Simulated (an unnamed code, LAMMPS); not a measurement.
# Glassy 50P2O5-25K2O-25CaO (mol %) (76 atoms): where an added charge goes, part 2 of 5

Aim: add and remove one electron in glassy 50P2O5-25K2O-25CaO (mol %) (76 atoms), with atoms held and relaxed, and read trapping energy and localisation.

unnamed code; Kohn-Sham DFT, LDA, PAW (set soft_2), plane waves.

The cell: 16 P, 8 K, 4 Ca and 48 O. The quench rate of 8 K/ps is orders of magnitude faster than experiment. The starting topology of bonds comes from the classical model. Sampling is at Γ alone, for a cell whose shortest periodic width is 11 Å.

So far. Step 2 (Single point at the start): The r.m.s. force at the start is 1.3 eV/Å.

### Step 3. Relaxation

With the cell held, the atoms are moved downhill towards a nearby minimum.

input.yaml reads:

```yaml
crystal:
  lattice:
    - [10.5067, 0.0, 0.0]
    - [0.0, 10.5067, 0.0]
    - [0.0, 0.0, 10.5067]
  atoms:
    [... the 76 atom lines of step 2 ...]
kpoints:
  mp_grid: { grid: [1, 1, 1] }
hamiltonian:
  xc: lda
scf:
  occupations: { method: gaussian, width: 0.025 }
output:
  forces: true
relax:
  f_tol: 0.05
  max_steps: 120
```

Launch:

```sh
dft run input.yaml --threads 4 --pin off --max-ram 8192MiB --backend cpu --events-out ev --progress --plain --runs-dir out
```

Numbers of over 12 decimals in the logs are rounded to 6 here.

The program printed:

```text
[...]
Crystal: 76 atoms, lattice volume = 1159.842 Å³
Basis set: ecut = 420 eV, 22743 PW (Γ)
Bands: 316, of which v1, the nominal top of the filled ones, is band 240 counted from 1 (239 counted from 0)
Symmetry: 1 space group operations
[...]
k-points: 1
[...]
SCF iter   1: F=—  HF=-57375.868658 eV  |F-HF|=—  |Δ(HF+E_count)|=         —  Δρ=1.20e-2  dr2=1.51e0  ethr=1.77e-3  ⟨swp⟩=9.0  Hψ=1848  notcnv=0  defer=51
[...]
SCF iter   6: F=—  HF=-57375.416256 eV  |F-HF|=—  |Δ(HF+E_count)|=   4.93e-5  Δρ=1.68e-4  dr2=2.70e-4  ethr=1.64e-7  ⟨swp⟩=3.0  Hψ=458  notcnv=0  defer=71
SCF iter   7: F=-57375.416202 eV  HF=-57375.416207 eV  |F-HF|=5.60e-6  |Δ(HF+E_count)|=   4.89e-5  Δρ=4.59e-5  dr2=1.96e-5  ethr=1.30e-8  ⟨swp⟩=4.0  Hψ=1182  notcnv=0
SCF 1 converged in 7 iterations: F = -57375.416202 eV  dr2 = 1.96e-5
[...]
relax step   1: F+E_penalty+E_count = -57375.41620182 eV  Δ(F+E_penalty+E_count) = +0.000e0 eV  max|allowed force component| = 5.316e0 eV/Å  Δτ_max = 0.0000 Å  (7 SCF iters, dr2 threshold 6.25e-5 eV, accepted)
[...]
relax step   2: F+E_penalty+E_count = -57378.91366158 eV  Δ(F+E_penalty+E_count) = -3.497e0 eV  max|allowed force component| = 3.813e0 eV/Å  Δτ_max = 0.1967 Å  (7 SCF iters, dr2 threshold 1.00e-4 eV, accepted)
[...]
relax step   3: F+E_penalty+E_count = -57381.63772971 eV  Δ(F+E_penalty+E_count) = -2.724e0 eV  max|allowed force component| = 1.455e0 eV/Å  Δτ_max = 0.1949 Å  (7 SCF iters, dr2 threshold 1.00e-4 eV, accepted)
relax step   4: F+E_penalty+E_count = -57382.59429499 eV  Δ(F+E_penalty+E_count) = -9.566e-1 eV  max|allowed force component| = 1.237e0 eV/Å  Δτ_max = 0.1958 Å  (7 SCF iters, dr2 threshold 1.00e-4 eV, accepted)
relax step   5: F+E_penalty+E_count = -57383.27212972 eV  Δ(F+E_penalty+E_count) = -6.778e-1 eV  max|allowed force component| = 8.830e-1 eV/Å  Δτ_max = 0.1919 Å  (6 SCF iters, dr2 threshold 1.00e-4 eV, accepted)
relax step   6: F+E_penalty+E_count = -57383.79692887 eV  Δ(F+E_penalty+E_count) = -5.248e-1 eV  max|allowed force component| = 6.937e-1 eV/Å  Δτ_max = 0.2000 Å  (7 SCF iters, dr2 threshold 1.00e-4 eV, accepted)
relax step   7: F+E_penalty+E_count = -57384.22190877 eV  Δ(F+E_penalty+E_count) = -4.250e-1 eV  max|allowed force component| = 4.596e-1 eV/Å  Δτ_max = 0.1949 Å  (7 SCF iters, dr2 threshold 1.00e-4 eV, accepted)
relax step   8: F+E_penalty+E_count = -57384.51271413 eV  Δ(F+E_penalty+E_count) = -2.908e-1 eV  max|allowed force component| = 4.750e-1 eV/Å  Δτ_max = 0.2000 Å  (7 SCF iters, dr2 threshold 9.28e-5 eV, accepted)
relax step   9: F+E_penalty+E_count = -57384.71191270 eV  Δ(F+E_penalty+E_count) = -1.992e-1 eV  max|allowed force component| = 3.985e-1 eV/Å  Δτ_max = 0.1940 Å  (7 SCF iters, dr2 threshold 9.91e-5 eV, accepted)
relax step  10: F+E_penalty+E_count = -57384.86403621 eV  Δ(F+E_penalty+E_count) = -1.521e-1 eV  max|allowed force component| = 3.702e-1 eV/Å  Δτ_max = 0.1959 Å  (7 SCF iters, dr2 threshold 1.00e-4 eV, accepted)
relax step  11: F+E_penalty+E_count = -57385.01670990 eV  Δ(F+E_penalty+E_count) = -1.527e-1 eV  max|allowed force component| = 5.035e-1 eV/Å  Δτ_max = 0.1946 Å  (7 SCF iters, dr2 threshold 9.65e-5 eV, accepted)
relax step  12: F+E_penalty+E_count = -57385.19809792 eV  Δ(F+E_penalty+E_count) = -1.814e-1 eV  max|allowed force component| = 5.670e-1 eV/Å  Δτ_max = 0.1952 Å  (6 SCF iters, dr2 threshold 1.00e-4 eV, accepted)
relax step  13: F+E_penalty+E_count = -57385.39210562 eV  Δ(F+E_penalty+E_count) = -1.940e-1 eV  max|allowed force component| = 5.638e-1 eV/Å  Δτ_max = 0.1960 Å  (6 SCF iters, dr2 threshold 1.00e-4 eV, accepted)
relax step  14: F+E_penalty+E_count = -57385.54562007 eV  Δ(F+E_penalty+E_count) = -1.535e-1 eV  max|allowed force component| = 4.027e-1 eV/Å  Δτ_max = 0.1991 Å  (6 SCF iters, dr2 threshold 1.00e-4 eV, accepted)
relax step  15: F+E_penalty+E_count = -57385.64311678 eV  Δ(F+E_penalty+E_count) = -9.750e-2 eV  max|allowed force component| = 4.816e-1 eV/Å  Δτ_max = 0.2000 Å  (7 SCF iters, dr2 threshold 8.28e-5 eV, accepted)
relax step  16: F+E_penalty+E_count = -57385.71360124 eV  Δ(F+E_penalty+E_count) = -7.048e-2 eV  max|allowed force component| = 3.592e-1 eV/Å  Δτ_max = 0.1782 Å  (6 SCF iters, dr2 threshold 1.00e-4 eV, accepted)
relax step  17: F+E_penalty+E_count = -57385.77509207 eV  Δ(F+E_penalty+E_count) = -6.149e-2 eV  max|allowed force component| = 2.715e-1 eV/Å  Δτ_max = 0.1644 Å  (6 SCF iters, dr2 threshold 7.18e-5 eV, accepted)
relax step  18: F+E_penalty+E_count = -57385.82108305 eV  Δ(F+E_penalty+E_count) = -4.599e-2 eV  max|allowed force component| = 2.909e-1 eV/Å  Δτ_max = 0.1969 Å  (7 SCF iters, dr2 threshold 4.10e-5 eV, accepted)
relax step  19: F+E_penalty+E_count = -57385.84963823 eV  Δ(F+E_penalty+E_count) = -2.856e-2 eV  max|allowed force component| = 1.758e-1 eV/Å  Δτ_max = 0.1937 Å  (7 SCF iters, dr2 threshold 4.83e-5 eV, accepted)
relax step  20: F+E_penalty+E_count = -57385.86327283 eV  Δ(F+E_penalty+E_count) = -1.363e-2 eV  max|allowed force component| = 3.848e-1 eV/Å  Δτ_max = 0.2000 Å  (7 SCF iters, dr2 threshold 1.13e-5 eV, accepted)
relax step  21: F+E_penalty+E_count = -57385.88774712 eV  Δ(F+E_penalty+E_count) = -2.447e-2 eV  max|allowed force component| = 1.395e-1 eV/Å  Δτ_max = 0.1148 Å  (6 SCF iters, dr2 threshold 5.41e-5 eV, accepted)
relax step  22: F+E_penalty+E_count = -57385.89384828 eV  Δ(F+E_penalty+E_count) = -6.101e-3 eV  max|allowed force component| = 7.483e-2 eV/Å  Δτ_max = 0.0627 Å  (7 SCF iters, dr2 threshold 2.56e-6 eV, accepted)
relax step  23: F+E_penalty+E_count = -57385.90232389 eV  Δ(F+E_penalty+E_count) = -8.476e-3 eV  max|allowed force component| = 7.351e-2 eV/Å  Δτ_max = 0.0372 Å  (8 SCF iters, accepted)
relax step  24: F+E_penalty+E_count = -57385.91401166 eV  Δ(F+E_penalty+E_count) = -1.169e-2 eV  max|allowed force component| = 1.430e-1 eV/Å  Δτ_max = 0.0994 Å  (9 SCF iters, accepted)
relax step  25: F+E_penalty+E_count = -57385.92086561 eV  Δ(F+E_penalty+E_count) = -6.854e-3 eV  max|allowed force component| = 1.439e-1 eV/Å  Δτ_max = 0.0655 Å  (6 SCF iters, dr2 threshold 1.97e-5 eV, accepted)
relax step  26: F+E_penalty+E_count = -57385.93057620 eV  Δ(F+E_penalty+E_count) = -9.711e-3 eV  max|allowed force component| = 1.460e-1 eV/Å  Δτ_max = 0.0917 Å  (6 SCF iters, dr2 threshold 2.07e-5 eV, accepted)
[...]
relax step  31: F+E_penalty+E_count = -57385.95406324 eV  Δ(F+E_penalty+E_count) = -3.710e-3 eV  max|allowed force component| = 6.831e-2 eV/Å  Δτ_max = 0.0238 Å  (6 SCF iters, dr2 threshold 4.43e-6 eV, accepted)
relax step  32: F+E_penalty+E_count = -57385.95716866 eV  Δ(F+E_penalty+E_count) = -3.105e-3 eV  max|allowed force component| = 6.103e-2 eV/Å  Δτ_max = 0.0481 Å  (7 SCF iters, dr2 threshold 3.67e-6 eV, accepted)
relax step  33: F+E_penalty+E_count = -57385.95962756 eV  Δ(F+E_penalty+E_count) = -2.459e-3 eV  max|allowed force component| = 5.551e-2 eV/Å  Δτ_max = 0.0495 Å  (7 SCF iters, dr2 threshold 2.97e-6 eV, accepted)
relax step  34: F+E_penalty+E_count = -57385.96242250 eV  Δ(F+E_penalty+E_count) = -2.795e-3 eV  max|allowed force component| = 9.464e-2 eV/Å  Δτ_max = 0.0568 Å  (9 SCF iters, accepted)
relax step  35: F+E_penalty+E_count = -57385.96533816 eV  Δ(F+E_penalty+E_count) = -2.916e-3 eV  max|allowed force component| = 1.367e-1 eV/Å  Δτ_max = 0.0434 Å  (6 SCF iters, dr2 threshold 7.41e-6 eV, accepted)
relax step  36: F+E_penalty+E_count = -57385.96784860 eV  Δ(F+E_penalty+E_count) = -2.510e-3 eV  max|allowed force component| = 1.089e-1 eV/Å  Δτ_max = 0.0409 Å  (5 SCF iters, dr2 threshold 1.87e-5 eV, accepted)
relax step  37: F+E_penalty+E_count = -57385.96993830 eV  Δ(F+E_penalty+E_count) = -2.090e-3 eV  max|allowed force component| = 1.146e-1 eV/Å  Δτ_max = 0.0333 Å  (6 SCF iters, dr2 threshold 7.54e-6 eV, accepted)
relax step  38: F+E_penalty+E_count = -57385.97239135 eV  Δ(F+E_penalty+E_count) = -2.453e-3 eV  max|allowed force component| = 9.439e-2 eV/Å  Δτ_max = 0.0320 Å  (6 SCF iters, dr2 threshold 8.34e-6 eV, accepted)
relax step  39: F+E_penalty+E_count = -57385.97409769 eV  Δ(F+E_penalty+E_count) = -1.706e-3 eV  max|allowed force component| = 5.240e-2 eV/Å  Δτ_max = 0.0593 Å  (7 SCF iters, dr2 threshold 6.05e-6 eV, accepted)
[...]
relax step  40: F+E_penalty+E_count = -57385.97484809 eV  Δ(F+E_penalty+E_count) = -7.504e-4 eV  max|allowed force component| = 3.810e-2 eV/Å  Δτ_max = 0.0157 Å  (7 SCF iters, accepted)
SCF converged after 7 iterations
Free energy (F): -57385.974848 eV
[...]
Internal energy: -57385.974848 eV  (E = F + TS)
E sigma→0 (E₀):  -57385.974848 eV
Fermi energy:    5.221028 eV
[...]
Σ components = -57385.974848   (vs F -57385.974848, Δ=0.00e0)
--- Forces (eV/Å), atoms counted from 1 ---
  atom   1  P      0.02796780     0.01806228     0.01332484
  atom   2  P     -0.02546248    -0.01734647     0.01216055
  atom   3  P      0.01209215     0.00962682     0.00995464
  atom   4  P      0.00810049     0.01694395    -0.00911118
[...]
atom  76  O      0.00522368    -0.01905389    -0.00859719
  max |Σ_I F_I| component: 2.22e-4 eV/Å
--- Relaxed structure (40 steps of the walk, 40 accepted, 0 SCFs on fresh bases) ---
  F+E_penalty+E_count = -57385.97484809 eV   max|allowed force component| = 3.810e-2 eV/Å
  atoms:
    - { symbol: P, position: [0.027836, 0.103496, 0.699128] }
    - { symbol: P, position: [0.960154, 0.891450, 0.156661] }
    - { symbol: P, position: [0.186707, 0.378465, 0.236164] }
    - { symbol: P, position: [0.884202, 0.471836, 0.899458] }
[...]
- { symbol: O, position: [0.513501, 0.438063, 0.183536] }
```

Elapsed: 2.5 min, on 4 threads of Intel Xeon 6975P-C (Granite Rapids), shared host; peak memory 1.3 GiB; 8.7 min of CPU time.

The relaxation converged after 40 steps, 10.6 eV below its start, with a largest force component of 0.038 eV/Å.

### Step 4. Single point at the relaxed geometry

One more single point at the end of the walk gives the fuller output and checks the residual forces.

input.yaml reads:

```yaml
crystal:
  lattice:
    - [10.5067, 0.0, 0.0]
    - [0.0, 10.5067, 0.0]
    - [0.0, 0.0, 10.5067]
  atoms:
    - { symbol: P, position: [0.02784, 0.1035, 0.69913] }
    - { symbol: P, position: [0.96015, 0.89145, 0.15666] }
    - { symbol: P, position: [0.18671, 0.37846, 0.23616] }
    - { symbol: P, position: [0.8842, 0.47184, 0.89946] }
    - { symbol: P, position: [0.80536, 0.70975, 0.00608] }
    - { symbol: P, position: [0.36767, 0.80205, 0.32991] }
    [... 64 atom lines left out ...]
    - { symbol: O, position: [0.63702, 0.46786, 0.37894] }
    - { symbol: O, position: [0.55403, 0.14027, 0.60707] }
    - { symbol: O, position: [0.3626, 0.8454, 0.02459] }
    - { symbol: O, position: [0.07441, 0.85527, 0.07635] }
    - { symbol: O, position: [0.95465, 0.2033, 0.6129] }
    - { symbol: O, position: [0.5135, 0.43806, 0.18354] }
kpoints:
  mp_grid: { grid: [1, 1, 1] }
hamiltonian:
  xc: lda
scf:
  occupations: { method: gaussian, width: 0.025 }
output:
  forces: true
  stress: true
  populations: true
  dos:
    method: { smearing: { sigma: 0.1 } }
    de: 0.1
    projected: { site_lists: { Ca: [Ca], K: [K], O: [O], P: [P] } }
  eigenvalues: true
  write_density: true
  write_potential: true
  volumetric_format: npy
  elf: true
```

The program printed:

```text
[...]
Crystal: 76 atoms, lattice volume = 1159.842 Å³
Basis set: ecut = 420 eV, 22743 PW (Γ)
Bands: 316, of which v1, the nominal top of the filled ones, is band 240 counted from 1 (239 counted from 0)
Symmetry: 1 space group operations
[...]
k-points: 1
[...]
SCF iter   1: F=—  HF=-57386.400044 eV  |F-HF|=—  |Δ(HF+E_count)|=         —  Δρ=1.19e-2  dr2=1.43e0  ethr=1.77e-3  ⟨swp⟩=8.0  Hψ=1720  notcnv=0  defer=65
[...]
SCF iter  10: F=-57385.974846 eV  HF=-57385.974846 eV  |F-HF|=3.49e-8  |Δ(HF+E_count)|=   5.36e-8  Δρ=1.96e-6  dr2=5.73e-8  ethr=2.08e-11  ⟨swp⟩=27.0  Hψ=3597  notcnv=0
SCF 1 converged in 10 iterations: F = -57385.974846 eV  dr2 = 5.73e-8
[...]
SCF converged after 10 iterations
Free energy (F): -57385.974846 eV
[...]
Internal energy: -57385.974846 eV  (E = F + TS)
E sigma→0 (E₀):  -57385.974846 eV
Fermi energy:    5.221106 eV
[...]
--- Forces (eV/Å), atoms counted from 1 ---
  atom   1  P      0.02761335     0.01661084     0.01042486
  atom   2  P     -0.02213386    -0.01874097     0.00977379
  atom   3  P      0.00972586     0.01420780     0.01177119
  atom   4  P      0.00897119     0.01507733    -0.01036823
  atom   5  P     -0.01956940     0.00875538    -0.01055460
  atom   6  P      0.01444852     0.00156834    -0.00073390
  atom   7  P     -0.00535656    -0.00414527     0.01669970
  atom   8  P     -0.01755013    -0.02321874     0.00536085
  atom   9  P      0.01244204    -0.00122455     0.01816396
  atom  10  P      0.01380450     0.01798577     0.01805670
  atom  11  P      0.00617423     0.00398670    -0.01261470
  atom  12  P      0.02873166    -0.02838861     0.01213507
  atom  13  P     -0.01426159    -0.00394373    -0.00719445
  atom  14  P      0.00876415     0.00717456     0.00804864
[...]
atom  75  O     -0.02076365    -0.01596640     0.00213510
  atom  76  O      0.00409928    -0.01817766    -0.01018401
  max |Σ_I F_I| component: 1.44e-4 eV/Å
--- Stress (GPa, compression-positive) ---
       -1.313205      -0.755693      -0.519364
       -0.755693      -1.565362       1.085491
       -0.519364       1.085491      -2.633067
  P = ⅓ Tr σ = -1.8372 GPa (-18.372 kbar)
--- Band table (eV) ---
[...]
--- Löwdin populations: 76 sites ---
  site symbol       q [e]
     0      P      2.8959
     1      P      2.9159
     2      P      2.8611
[...]
75      O      6.7211
  spilling = 0.015852 (of n_electrons = 480.000000)
```

The job ended after 8.4 s (4 threads; peak memory 1.3 GiB; 29 s of CPU time).

The run gave:

```
free energy                                      : -57385.9748 eV
free energy per atom                             : -755.0786 eV/atom
SCF cycles                                       : 10
pressure                                         : -1.837 GPa
r.m.s. force component                           : 0.00939 eV/Å
longest force                                    : 0.04696 eV/Å
Fermi energy                                     : 5.221 eV
gap (highest filled to lowest empty level) : 3.623 eV
spilling of the projection                       : 0.01585
```

Density of states as counts of states in windows of 1 eV (from the Fermi level), total and the larger projections:

```csv
from (eV),to (eV),total,O p,P p,O s,K p
-14,-13,43.0,5.1,1.3,0.8,34.7
-13,-12,19.0,4.6,1.2,0.7,11.7
-12,-11,8.0,5.2,1.7,0.5,0.1
-11,-10,6.0,4.0,1.3,0.3,0.0
-10,-9,2.4,1.6,0.2,0.4,0.0
-9,-8,27.5,18.9,2.5,4.1,0.2
-8,-7,32.9,24.4,3.2,3.5,0.2
-7,-6,37.4,31.2,2.4,2.2,0.2
-6,-5,38.1,33.5,1.8,1.2,0.2
-5,-4,49.8,45.9,1.6,0.4,0.2
-4,-3,49.1,46.6,0.8,0.2,0.2
-3,-2,16.0,15.4,0.2,0.0,0.0
-2,-1,2.7,2.7,0.0,0.0,0.0
-1,1,0.0,0.0,0.0,0.0,0.0
1,2,2.0,0.1,0.1,0.5,0.0
2,3,2.4,0.3,0.2,0.3,0.0
3,4,18.7,1.4,2.0,1.5,0.0
4,5,39.7,3.3,6.3,2.1,0.0
```

Between -26 and -14 eV lie 124 more states.

The stored curve holds about 456 of the 480 electrons; the rest, give or take the few that broadening carries across the Fermi level, lie in deeper levels below its range.

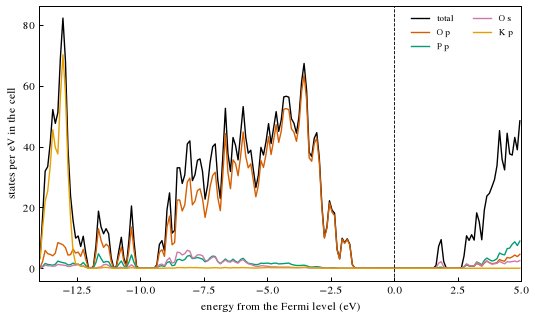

Total and projected density of states, with the broadening of the input.

The levels nearest the highest filled one (over half full), pooled over k-points and spins:

```csv
level less the highest filled one (eV),occupation
-0.776,2
-0.753,2
-0.606,2
-0.535,2
-0.216,2
0,2
3.62,0
4.66,0
4.86,0
5.07,0
5.12,0
5.34,0
```

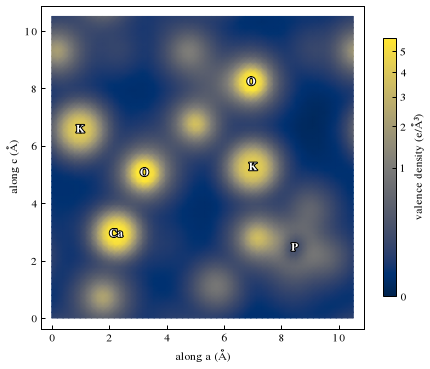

Valence density in the ac plane at fractional y = 0.691, with atoms of P and K and Ca and O within 0.2 Å of it. It is the smooth field of the valence electrons, not physical close to the nuclei. The map starts off the cell's origin, so that atoms lie inside it. The colour scale is stretched toward low values.

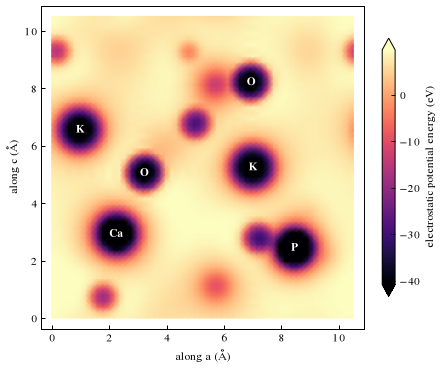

Electrostatic potential energy in the ac plane at fractional y = 0.691, with atoms of P and K and Ca and O within 0.2 Å of it. With pseudopotentials it is smooth inside the atoms' cores, unlike the true potential. The map starts off the cell's origin, so that atoms lie inside it.

Between filled and empty levels lie 3.62 eV (at Γ alone); a local or semilocal functional tends to put such gaps too low. In a disordered cell it changes from sample to sample, and tail or defect levels can set it.

(Continued in part 3 of 5.)

[Logs are printed without paths, hosts, clocks, repeated set-up lines and the standing remarks that a program may print on its own settings, such as how far it seeks lower states.]

[Hosts, paths, dates, database ids (printed as entryN), source tags and the programs' standing remarks are cut or masked in the printed files.]
